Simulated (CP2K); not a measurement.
# 3-carboxythiophene: bond lengths and angles

3-carboxythiophene (C₅H₄O₂S), its geometry optimised with PBE in CP2K. Hydrogen atoms carry no label.

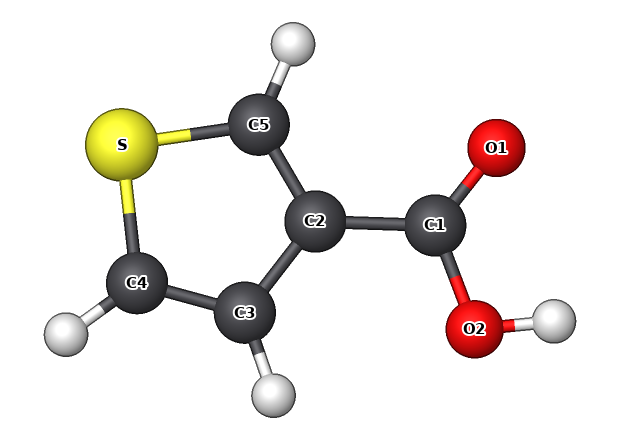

All atoms other than hydrogen lie in one plane, to within 0.01 Å. Among the bonds without hydrogen the shortest is an O–C bond with 1.223 Å, the longest a C–S bond with 1.724 Å.

| bond | length (Å) |
| --- | --- |
| O1–C1 | 1.223 |
| C1–O2 | 1.371 |
| C1–C2 | 1.473 |
| C2–C3 | 1.430 |
| C2–C5 | 1.385 |
| C3–C4 | 1.372 |
| C4–S | 1.724 |
| S–C5 | 1.704 |

| angle | degrees |
| --- | --- |
| O1–C1–O2 | 121.3 |
| O1–C1–C2 | 126.4 |
| O2–C1–C2 | 112.3 |
| C1–C2–C3 | 125.8 |
| C1–C2–C5 | 121.8 |
| C3–C2–C5 | 112.4 |
| C2–C3–C4 | 112.3 |
| C3–C4–S | 111.4 |
| C4–S–C5 | 92.5 |
| C2–C5–S | 111.4 |

Measured cost: 5.7 min on 2 threads of Arm Neoverse V1, shared host (CP2K, relaxation, PBE, C5H4O2S, 12 atoms, basis TZV2P-MOLOPT).
